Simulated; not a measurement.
H4SSi···NH3

```xyz
10

Si   -0.5071   -1.0694    0.7367
S     1.5720   -0.6047    1.0451
H    -0.5772   -1.6565   -0.6292
H    -0.9882   -2.0693    1.7352
H    -1.3710    0.1433    0.8331
H     0.9023    1.2399   -0.9690
N     0.2234    1.5433   -1.6672
H     1.3879   -0.0509    2.2633
H    -0.0298    0.7108   -2.1976
H    -0.6122    1.8135   -1.1505
```

Theory: UKS PBE0/def2-SVP.

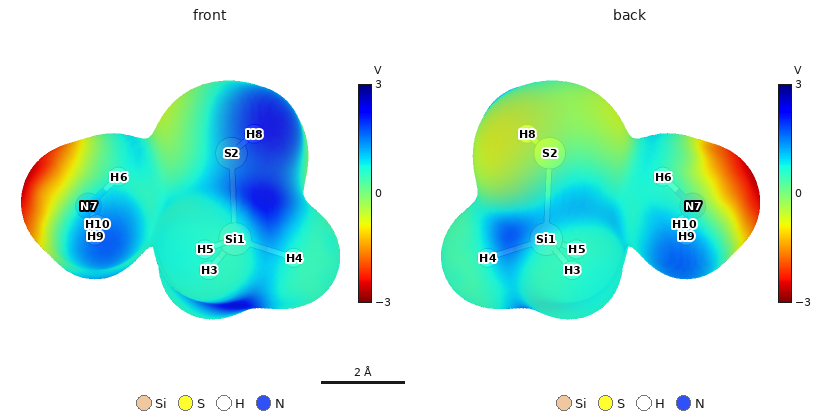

Figure 1. The electrostatic potential painted on the density surface at 0.004 e/bohr³, seen from the front and from behind; the colour scale runs from red (negative) to blue (positive).

Which sites attract a positive test charge, and which a negative one?

A positive charge is drawn to the negative regions and a negative charge to the positive ones. The most negative region (about −2.6 V) lies over N7, the most positive (about +2.3 V) over Si1. N7 is a likely acceptor of a hydrogen bond.

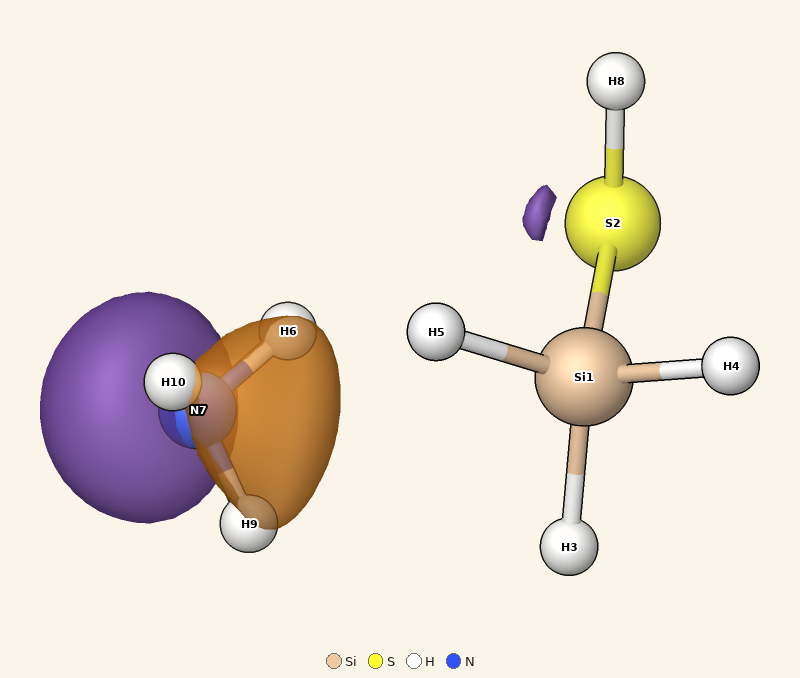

Figure 2. The HOMO at ±0.2 Å⁻³ᐟ² (orange and purple are the two phases), seen at a tilt.

Where does this orbital lie, and at what energy?

By Hirshfeld shares it lies mainly on N7 (about 75 %) and S2 (about 10 %); largely a lone pair of N7. Its energy is −7.09 eV.

Cost: the PBE0/def2-SVP relaxation behind this (10 atoms in its input) took 20 s of wall time on 2 threads of Intel Xeon Platinum 8488C (Sapphire Rapids), with a peak memory of 0.23 GiB. Launch command: `dft run input.yaml --threads 2 --pin off --max-ram 3072MiB --backend cpu --events-out ev --progress --plain --runs-dir out`. The host was shared, and the program was a development build.
